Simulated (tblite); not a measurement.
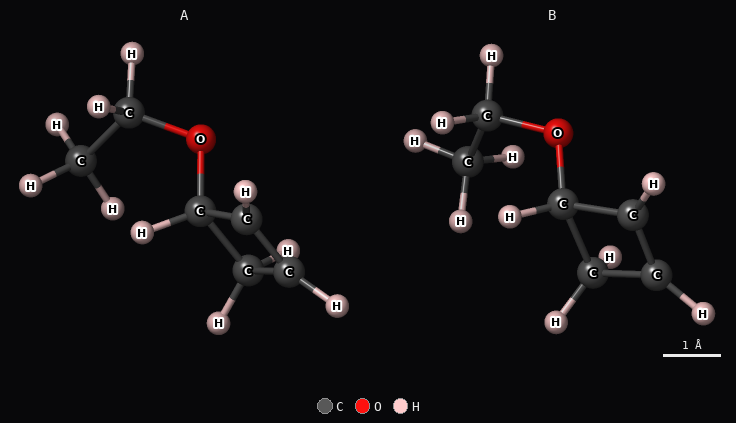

Two geometries of C6H10O, drawn at one scale. One is the start of a relaxation, the other its converged end. Style: ball-and-stick. Shown from a free direction.

Method: GFN2-xTB geometry optimisation, gas phase in tblite 0.8.0. 

Q: Which one is relaxed?

A: Structure B is the relaxed one. An H atom moves most after the best rigid fit: 1.40 Å. By element the largest moves are H 1.40 Å, C 0.45 Å, O 0.43 Å. Some distances before and after: C–C 1.471 → 1.565 Å, C–C 1.463 → 1.510 Å, C–H 1.132 → 1.093 Å, C–C 1.492 → 1.527 Å. Bond angles that change, for instance: O–C–H 109.5° → 104.6°, C–C–H 109.3° → 113.6°, C–O–C 112.1° → 115.5°. Groups turn about C–C by about 50°, C–O by about 35°. After 133 geometry steps the energy has fallen by 62.7 kJ/mol. The run took 2 s on 1 thread of Intel(R) Xeon(R) Processor @ 2.50GHz, with other jobs on the host.
